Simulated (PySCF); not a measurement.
# C7H9NO: a tour of settings, part 2 of 2

PySCF 2.14.0. Atoms count from 0. Earlier steps stand in the parts before.

## Step 5: J couplings: PBE0/6-31G

The job: settings as JSON, then the geometry in Å.

```
{"job": {"kind": "j", "xc": "PBE0", "basis": "6-31G", "scf": {"damp": 0.9, "max_cycle": 52}}, "charge": 0, "multiplicity": 1}
C     -2.284256     0.704877     0.750525
C     -1.682349    -0.526175     0.069434
C     -0.211864    -0.330160    -0.154957
C      0.267813     0.296667    -1.301626
C      1.633816     0.487832    -1.429294
C      2.487372     0.065652    -0.438103
N      2.025578    -0.539637     0.681059
O      2.814264    -0.916435     1.580840
C      0.691520    -0.729482     0.807175
H     -3.351082     0.565259     0.905405
H     -1.811731     0.872200     1.715573
H     -2.135934     1.590114     0.136147
H     -2.180254    -0.688143    -0.887954
H     -1.847676    -1.403088     0.696939
H     -0.412437     0.621677    -2.072142
H      2.043550     0.968357    -2.303652
H      3.558170     0.186396    -0.486822
H      0.386740    -1.219594     1.719797
```

Method: PBE0/6-31G indirect spin-spin coupling, non-relativistic, gas phase.

The program printed:

```text
damping 0.90 in the first 6 cycles
final grid: 149008 points
cycle   1  E = -401.3192862310  dE =  1.877e+00  |g| = 8.918e-01  |ddm| = 4.369e+00
cycle   2  E = -401.3939863564  dE = -7.470e-02  |g| = 6.678e-01  |ddm| = 2.445e-01
cycle   3  E = -401.4376601333  dE = -4.367e-02  |g| = 4.957e-01  |ddm| = 2.020e-01
cycle   4  E = -401.4626096364  dE = -2.495e-02  |g| = 3.665e-01  |ddm| = 1.619e-01
cycle   5  E = -401.4765730558  dE = -1.396e-02  |g| = 2.718e-01  |ddm| = 1.260e-01
cycle   6  E = -401.4352426739  dE =  4.133e-02  |g| = 5.457e-01  |ddm| = 1.081e+00
cycle   7  E = -401.2969405067  dE =  1.383e-01  |g| = 9.941e-01  |ddm| = 1.729e+00
cycle   8  E = -401.4949423588  dE = -1.980e-01  |g| = 6.608e-02  |ddm| = 1.051e+00
cycle   9  E = -401.4951962712  dE = -2.539e-04  |g| = 5.266e-02  |ddm| = 9.975e-02
cycle  10  E = -401.4959013819  dE = -7.051e-04  |g| = 1.118e-02  |ddm| = 8.278e-02
cycle  11  E = -401.4959384283  dE = -3.705e-05  |g| = 2.444e-03  |ddm| = 1.591e-02
cycle  12  E = -401.4959399237  dE = -1.495e-06  |g| = 7.119e-04  |ddm| = 3.493e-03
cycle  13  E = -401.4959400455  dE = -1.218e-07  |g| = 2.897e-04  |ddm| = 1.108e-03
cycle  14  E = -401.4959400654  dE = -1.985e-08  |g| = 9.178e-05  |ddm| = 3.729e-04
cycle  15  E = -401.4959400674  dE = -2.060e-09  |g| = 1.779e-05  |ddm| = 1.309e-04
cycle  16  E = -401.4959400675  dE = -5.730e-11  |g| = 8.620e-06  |ddm| = 3.262e-05
converged SCF energy = -401.4959400675

Indirect spin-spin couplings (Hz)
  i      j    bonds     total        FC       PSO       DSO        SD
  0 C    9 H    1    140.191   138.383     1.096     0.713         -
  0 C   10 H    1    144.451   142.691     1.000     0.760         -
  0 C   11 H    1    143.730   141.953     1.015     0.761         -
  0 C   12 H    2     -6.030    -6.080     0.211    -0.161         -
  0 C   13 H    2     -5.896    -5.943     0.206    -0.159         -
  0 C   14 H    4     -1.300    -1.330     0.010     0.020         -
  0 C   15 H    5      0.512     0.615     0.086    -0.190         -
  0 C   16 H    6     -1.308    -1.182     0.096    -0.221         -
  0 C   17 H    4     -1.416    -1.452     0.012     0.024         -
  1 C    9 H    2     -4.245    -4.285     0.188    -0.147         -
  1 C   10 H    2     -5.197    -5.221     0.141    -0.117         -
  1 C   11 H    2     -5.161    -5.187     0.146    -0.120         -
  1 C   12 H    1    153.369   151.467     0.899     1.003         -
  1 C   13 H    1    152.157   150.251     0.900     1.006         -
  1 C   14 H    3      4.465     4.431    -0.072     0.106         -
  1 C   15 H    4      0.300     0.454     0.132    -0.286         -
  1 C   16 H    5      0.609     0.799     0.127    -0.317         -
  1 C   17 H    3      4.188     4.136    -0.080     0.132         -
  2 C    9 H    3      8.827     9.031     0.124    -0.327         -
  2 C   10 H    3      2.566     2.432    -0.052     0.186         -
  2 C   11 H    3      2.630     2.502    -0.061     0.189         -
  2 C   12 H    2     -6.869    -6.745    -0.189     0.065         -
  2 C   13 H    2     -6.999    -6.857    -0.202     0.059         -
  2 C   14 H    2     -4.834    -3.611    -1.056    -0.167         -
  2 C   15 H    3      8.804     9.214     0.021    -0.431         -
  2 C   16 H    4     -3.776    -3.500     0.125    -0.401         -
  2 C   17 H    2     -3.425    -2.260    -0.997    -0.168         -
  3 C    9 H    4      0.157     0.304     0.092    -0.239         -
  3 C   10 H    4     -0.418    -0.382     0.074    -0.110         -
  3 C   11 H    4     -0.246    -0.389    -0.098     0.240         -
  3 C   12 H    3      5.738     5.802    -0.237     0.173         -
  3 C   13 H    3      6.580     6.840     0.102    -0.361         -
  3 C   14 H    1    165.483   164.051     0.335     1.097         -
  3 C   15 H    2     -6.262    -5.026    -0.943    -0.293         -
  3 C   16 H    3      8.603     9.044     0.037    -0.478         -
  3 C   17 H    3      7.785     8.171     0.084    -0.469         -
  4 C    9 H    5     -0.365    -0.222     0.097    -0.240         -
  4 C   11 H    5      0.244     0.242     0.029    -0.027         -
  4 C   12 H    4     -1.165    -1.056     0.087    -0.197         -
  4 C   13 H    4     -0.289    -0.091     0.100    -0.299         -
  4 C   14 H    2     -4.905    -3.666    -0.954    -0.285         -
  4 C   15 H    1    162.035   160.812     0.207     1.016         -
  4 C   16 H    2     -3.180    -1.996    -0.861    -0.324         -
  4 C   17 H    4     -3.408    -3.138     0.171    -0.442         -
  5 C    9 H    6      0.350     0.501     0.080    -0.231         -
  5 C   10 H    6     -0.325    -0.240     0.011    -0.096         -
  5 C   11 H    6     -0.292    -0.215     0.014    -0.091         -
  5 C   12 H    5      1.061     1.241     0.056    -0.236         -
  5 C   13 H    5      0.871     1.071     0.046    -0.246         -
  5 C   14 H    3      9.087     9.480     0.063    -0.455         -
  5 C   15 H    2     -1.117     0.116    -0.994    -0.239         -
  5 C   16 H    1    187.298   185.875     0.250     1.173         -
  5 C   17 H    3      5.649     6.107     0.101    -0.560         -
  6 N   12 H    4     -0.221    -0.292    -0.026     0.098         -
  6 N   13 H    4      0.254     0.216    -0.014     0.051         -
  6 N   14 H    4      1.504     1.439    -0.074     0.139         -
  6 N   15 H    3     -4.306    -4.487     0.017     0.164         -
  6 N   16 H    2      1.585     0.846     0.716     0.023         -
  6 N   17 H    2      1.670     0.944     0.719     0.006         -
  7 O    9 H    6      0.257     0.182    -0.032     0.107         -
  7 O   12 H    5      0.581     0.496    -0.067     0.152         -
  7 O   13 H    5      0.452     0.410    -0.036     0.079         -
  7 O   14 H    5      2.910     2.642     0.049     0.218         -
  7 O   15 H    4     -1.092    -1.243    -0.066     0.216         -
  7 O   16 H    3      2.903     1.790     1.127    -0.013         -
  7 O   17 H    3      2.910     1.796     1.145    -0.031         -
  8 C    9 H    4      0.296     0.412     0.100    -0.216         -
  8 C   10 H    4     -0.206    -0.388    -0.085     0.267         -
  8 C   11 H    4     -0.419    -0.404     0.077    -0.092         -
  8 C   12 H    3      7.712     7.911     0.123    -0.322         -
  8 C   13 H    3      5.957     5.918    -0.207     0.246         -
  8 C   14 H    3      8.240     8.585     0.102    -0.448         -
  8 C   15 H    4     -3.994    -3.634     0.059    -0.419         -
  8 C   16 H    3      5.837     6.297     0.101    -0.561         -
  8 C   17 H    1    185.174   183.692     0.203     1.279         -
  9 H   10 H    2    -19.465   -17.985     0.995    -2.475         -
  9 H   11 H    2    -19.473   -17.999     0.997    -2.471         -
  9 H   12 H    3      3.522     3.806     0.087    -0.371         -
  9 H   13 H    3      3.449     3.741     0.088    -0.380         -
  9 H   14 H    5     -0.536    -0.177     0.269    -0.628         -
  9 H   15 H    6     -0.340     0.192     0.369    -0.901         -
  9 H   16 H    7     -0.817    -0.238     0.382    -0.962         -
  9 H   17 H    5     -0.533    -0.215     0.260    -0.578         -
 10 H   11 H    2    -19.441   -18.040     0.899    -2.301         -
 10 H   12 H    3     12.907    14.580     1.035    -2.708         -
 10 H   13 H    3      4.135     4.352     0.093    -0.310         -
 10 H   14 H    5     -0.358     0.146     0.335    -0.839         -
 10 H   15 H    6     -0.564    -0.069     0.304    -0.799         -
 10 H   16 H    7     -0.349     0.103     0.265    -0.716         -
 10 H   17 H    5      0.843     0.144    -0.495     1.193         -
 11 H   12 H    3      4.001     4.234     0.111    -0.344         -
 11 H   13 H    3     13.057    14.732     1.030    -2.704         -
 11 H   14 H    5      0.836     0.140    -0.520     1.216         -
 11 H   15 H    6     -0.254    -0.058     0.125    -0.320         -
 11 H   16 H    7     -0.353     0.091     0.264    -0.708         -
 11 H   17 H    5     -0.340     0.143     0.339    -0.822         -
 12 H   13 H    2    -18.465   -17.378     0.854    -1.940         -
 12 H   15 H    5     -0.213     0.252     0.317    -0.782         -
 12 H   16 H    6     -1.266    -0.564     0.440    -1.143         -
 12 H   17 H    4     -1.541    -0.770     0.552    -1.323         -
 13 H   14 H    4     -1.473    -0.635     0.579    -1.417         -
 13 H   15 H    5     -0.296     0.477     0.512    -1.285         -
 13 H   16 H    6     -1.182    -0.463     0.447    -1.166         -
 13 H   17 H    4      0.220    -0.835    -0.776     1.831         -
 14 H   15 H    3      8.859     9.243    -0.066    -0.318         -
 14 H   16 H    4     -1.557    -0.380     0.615    -1.792         -
 14 H   17 H    4     -1.116     0.085     0.679    -1.881         -
 15 H   16 H    3      8.166     8.515    -0.021    -0.327         -
 16 H   17 H    4     -0.703     0.698     0.733    -2.133         -
```

Run time: 28 s. Hardware: 1 thread of Arm Neoverse N1, shared host; peak memory 0.7 GiB.

The run ended normally, but its values are not to be used for the molecule: the state lies near a triplet instability (lowest triplet Hessian root 0.044 Eh), which can inflate the couplings, so they are set aside. Its HOMO lies at -5.94 eV, against -6.29 eV in step 2 (mPW1PW91/pcseg-1), a different level, so the two don't compare directly.

## Step 6: Nuclear shieldings: HF/pcSseg-1

Same as in step 5 but for these lines:

```diff
@@ -1,2 +1,2 @@
-{"job": {"kind": "j", "xc": "PBE0", "basis": "6-31G", "scf": {"damp": 0.9, "max_cycle": 52}}, "charge": 0, "multiplicity": 1}
+{"job": {"kind": "nmr", "xc": "HF", "basis": "pcSseg-1", "pop": false, "grid": 3}, "charge": 0, "multiplicity": 1}
 C     -2.284256     0.704877     0.750525
```

With the program's defaults for keys left out, this is: GIAO HF/pcSseg-1 NMR shielding, non-relativistic, gas phase.

The program printed:

```text
final grid: 215088 points
cycle   1  E = -399.2631525581  dE =  2.879e+00  |g| = 9.308e-01  |ddm| = 3.933e+00
cycle   2  E = -399.3804923545  dE = -1.173e-01  |g| = 7.157e-01  |ddm| = 1.479e+00
cycle   3  E = -399.4741777564  dE = -9.369e-02  |g| = 1.075e-01  |ddm| = 8.054e-01
cycle   4  E = -399.4775190042  dE = -3.341e-03  |g| = 3.023e-02  |ddm| = 1.592e-01
cycle   5  E = -399.4777642908  dE = -2.453e-04  |g| = 1.002e-02  |ddm| = 4.667e-02
cycle   6  E = -399.4778117967  dE = -4.751e-05  |g| = 4.902e-03  |ddm| = 1.494e-02
cycle   7  E = -399.4778271030  dE = -1.531e-05  |g| = 1.967e-03  |ddm| = 1.065e-02
cycle   8  E = -399.4778305383  dE = -3.435e-06  |g| = 8.590e-04  |ddm| = 4.665e-03
cycle   9  E = -399.4778314144  dE = -8.761e-07  |g| = 4.364e-04  |ddm| = 2.351e-03
cycle  10  E = -399.4778316199  dE = -2.055e-07  |g| = 2.035e-04  |ddm| = 1.153e-03
cycle  11  E = -399.4778316721  dE = -5.214e-08  |g| = 6.668e-05  |ddm| = 7.653e-04
cycle  12  E = -399.4778316764  dE = -4.372e-09  |g| = 2.722e-05  |ddm| = 2.338e-04
cycle  13  E = -399.4778316769  dE = -5.141e-10  |g| = 9.877e-06  |ddm| = 8.808e-05
converged SCF energy = -399.4778316769

GIAO shielding tensors (ppm)
atom      isotropic    diamagn.    paramagn.     s11        s22        s33       span
  0 C      171.450     244.499     -73.049    160.470    163.219    190.662     30.191
  1 C      165.415     241.361     -75.946    154.734    160.866    180.644     25.910
  2 C       41.952     265.164    -223.212    -63.230      5.904    183.181    246.412
  3 C       61.724     252.971    -191.247    -45.886     50.049    181.010    226.896
  4 C       59.808     259.332    -199.524    -59.420     55.692    183.152    242.572
  5 C       46.838     246.252    -199.413    -41.245     40.628    141.132    182.377
  6 N      -99.200     317.249    -416.449   -269.535   -201.309    173.243    442.777
  7 O      -27.224     396.887    -424.112   -140.477   -115.581    174.385    314.861
  8 C       44.596     248.340    -203.744    -42.492     45.877    130.404    172.896
  9 H       30.693      28.141       2.552     26.417     26.823     38.839     12.422
 10 H       30.905      29.832       1.072     26.122     30.185     36.407     10.286
 11 H       30.942      30.031       0.911     26.220     30.301     36.306     10.086
 12 H       29.646      30.848      -1.202     25.160     28.358     35.421     10.261
 13 H       29.688      30.729      -1.041     25.025     28.504     35.534     10.509
 14 H       24.926      33.457      -8.531     21.487     24.335     28.957      7.470
 15 H       24.657      30.296      -5.639     21.313     25.061     27.598      6.285
 16 H       23.374      29.011      -5.637     19.396     24.265     26.461      7.065
 17 H       23.339      31.668      -8.329     19.059     22.269     28.691      9.632
```

Wall time 25 s (1 thread of Arm Neoverse N1, shared host); peak memory 0.84 GiB.

In short: δ C2 151.4, C8 148.8, C5 146.5, C4 133.6, H17 8.81, H16 8.78 ppm.

## Step 7: Side by side: NMR shifts

Shifts (ppm) of some atoms, chosen among heavy atoms and hydrogens apart, with basis size and wall time:

```csv
run,C8,C5,C3,H17,H16,N6,O7,functions,time
mPW1PW91/pcseg-1,142.1,140.3,123.6,8.19,8.16,325.5,449.6,171,42 s
wB97X-D/pcSseg-1,145.1,143.0,125.8,8.23,8.22,344.2,451.7,198,67 s
HF/pcSseg-1,148.8,146.5,131.7,8.81,8.78,366.8,361.9,198,25 s
```

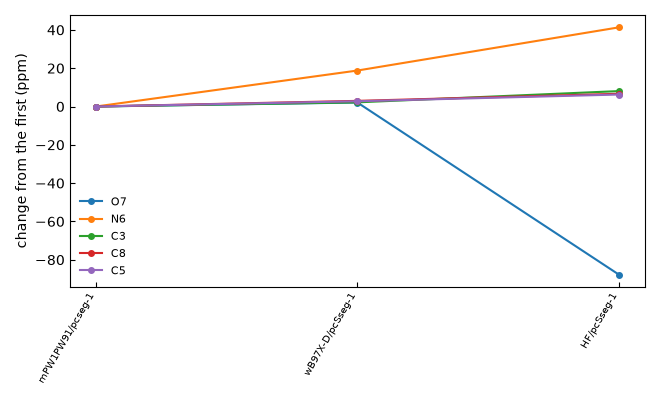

How five of the tabulated atoms move from run to run.

## Step 8: Summary of results

This closing draws on all 2 parts.

| quantity | value |
| --- | --- |
| ¹³C shifts against TMS (mPW1PW91/pcseg-1) | 152.6, 142.1, 140.3, 132.5, 123.6, 33.7, 22.8 ppm |
| ¹H shifts against TMS (mPW1PW91/pcseg-1, means over atoms taken as alike) | 8.19, 8.16, 7.23, 6.73, 2.51, 1.28 ppm |
| ¹⁵N shifts against NH3 (mPW1PW91/pcseg-1) | 325.5 ppm |
| ¹⁷O shifts against H2O (mPW1PW91/pcseg-1) | 449.6 ppm |
| range of the shift of O7 | 361.9 to 451.7 ppm |
| property runs in this session | 5, of which 0 failed and 2 gave unsound results |

**Reading.** Single values in the summary come from the first sound run of each kind (mPW1PW91/pcseg-1), which need not be the best level. At mPW1PW91/pcseg-1: The widest tensor belongs to O7: span 529 ppm, with a paramagnetic part of -509 ppm. NICS(1)zz of -21 ppm above the planar ring from C2 marks a diatropic (aromatic) ring current. Across the 3 runs the shift of O7 moves most, between 361.9 (HF/pcSseg-1) and 451.7 ppm (wB97X-D/pcSseg-1).
